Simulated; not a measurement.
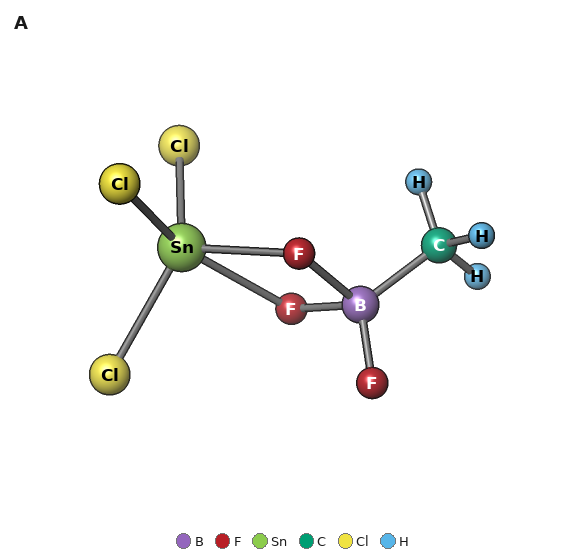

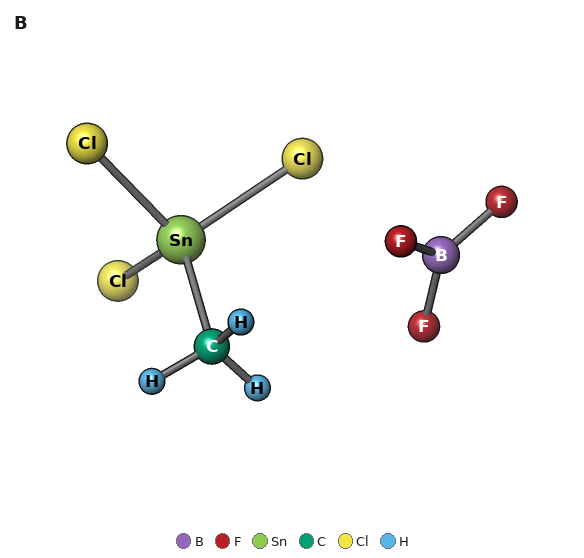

2 stationary structures of one formula. Geometries: PBE0-D4/def2-TZVP. Electronic energies: CCSD(T)/CBS (MP2 limit from def2-TZVPP and def2-QZVPP plus CCSD(T) − MP2), without zero-point energy. Each is one conformer, not always the lowest.

Which is lowest in energy, and by how much?

B is lowest (a minimum); A lies 96.6 kJ/mol above it (a minimum).
